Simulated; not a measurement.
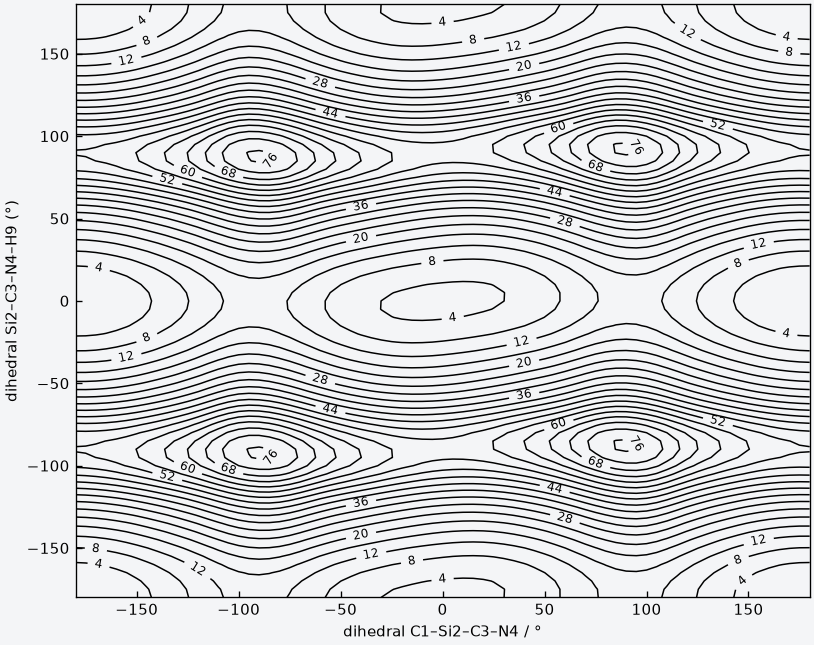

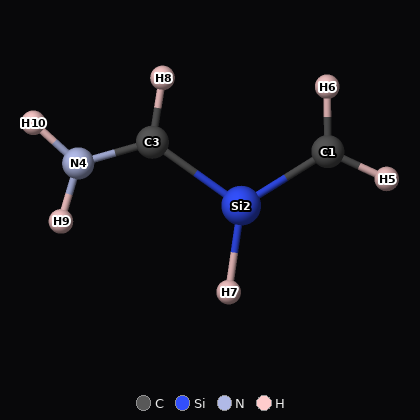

Energy landscape of C2H6NSi, charge +1. First axis: dihedral C1–Si2–C3–N4. Second axis: dihedral Si2–C3–N4–H9. Nothing is relaxed (all other coordinates rigid). Grid: 18 × 18 points; 265 points were computed and 59 follow by symmetry. Points are written as (first, second). Energies: kcal/mol, counted from the lowest grid point. The dihedral twists a double bond; near 90° a spin-restricted reference is unreliable. These are results of RKS PBE-D4/def2-SVP, not measurements.

Drawn: contour lines labelled in kcal/mol. Between grid points the surface is interpolated. The second picture is the structure at the lowest point.

Describe this landscape.

Answer. The lowest grid point is at (−180°, 0°); the map holds 2 wells of about this depth. Higher local minima lie near (0°, 0°) (2.9 kcal/mol above the lowest at that grid point); (0°, −180°) (2.9 kcal/mol above the lowest at that grid point). The highest grid point, (80°, 100°), lies 73.2 kcal/mol above the lowest. On the interpolated surface the easiest way out of the lowest well to the well at (0°, 0°) passes a barrier of about 14 kcal/mol. Round the minimum the two coordinates are nearly uncoupled.

Grid values (kcal/mol):

```csv
"dihedral Si2–C3–N4–H9 ↓, dihedral C1–Si2–C3–N4 →",−180,−140,−100,−60,−20,20,60,100,140
160,3.5,8.0,17.2,11.5,6.1,7.6,13.4,17.6,8.3
120,29.6,34.6,47.8,39.1,31.2,34.4,44.1,49.2,35.9
80,48.8,56.2,72.0,65.1,53.1,50.3,60.4,70.1,54.2
40,13.7,19.1,30.1,25.8,18.3,15.7,22.1,29.2,18.4
0,0.0,4.5,13.2,8.5,3.3,3.3,8.5,13.2,4.5
−40,13.7,18.4,29.2,22.1,15.7,18.4,25.8,30.1,19.1
−80,48.8,54.2,70.1,60.4,50.3,53.1,65.1,72.0,56.3
−120,29.6,35.9,49.1,44.1,34.4,31.2,39.1,47.8,34.6
−160,3.5,8.3,17.6,13.4,7.6,6.1,11.5,17.2,8.0
```

The table holds every second grid line.

Each point was launched as `dft run input.yaml --threads 1 --pin off --max-ram 2560MiB --backend cpu --events-out ev --progress --plain --runs-dir out`. The whole map (265 points run) took 7.8 min on 1 thread of AMD EPYC 9R14 (Zen 4), with other jobs on the host.
